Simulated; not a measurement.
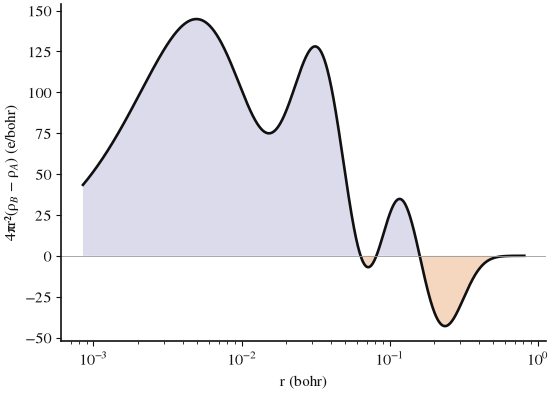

Two nuclei with the same 19 electrons, [Ar] 3d1 (3d3/2: 1), were computed: Bh⁸⁸⁺; Pr⁴⁰⁺. The calculation used the in-house radial solver at this level: Dirac Kohn-Sham, PBE, spin-unpolarised, spherical densities, finite nucleus.

The plot shows the radial density of run B less that of run A; on the logarithmic r axis, areas aren't charges.

**Assign A and B and describe the change of the density.**

A is Pr⁴⁰⁺; B is Bh⁸⁸⁺. B holds 7.0 electrons more than A where the difference is positive (most at r = 0.0050 bohr) and 7.0 electrons fewer where it is negative (most at r = 0.24 bohr), with no net change. The larger nuclear charge draws every shell in.

Of two timed runs behind this, the shorter took 0.1 s of wall time and the longer 0.12 s, on one thread (processor not recorded).
